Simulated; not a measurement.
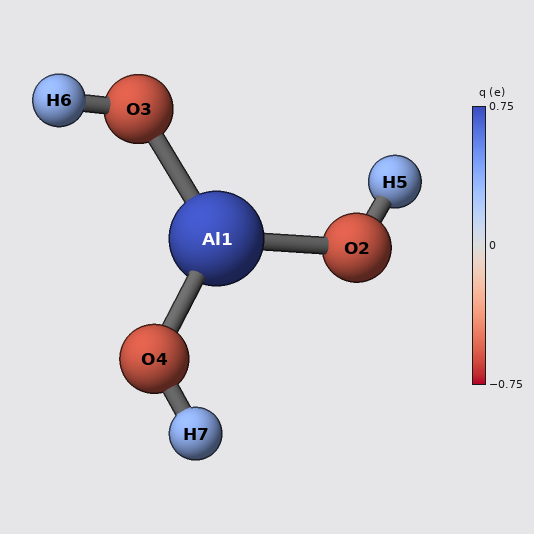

Atoms are coloured by their Mulliken charges. Computed geometry: PBE0-D4/def2-TZVP optimisation. Level of theory: RKS PBE0-D4/def2-TZVP.

Give the Mulliken charges atom by atom.

| atom | value (e) |
| --- | --- |
| Al1 | 0.71 |
| O2 | −0.56 |
| O3 | −0.56 |
| O4 | −0.56 |
| H5 | 0.32 |
| H6 | 0.32 |
| H7 | 0.32 |

Mulliken values depend strongly on the basis set and can even reverse the polarity of a bond.

Time and hardware: the PBE0-D4/def2-TZVP vibrational analysis behind this (7 atoms in its input) took 34 s on 4 threads of AMD EPYC 7R13. The host was shared, so the time is rough. The program was a development build.
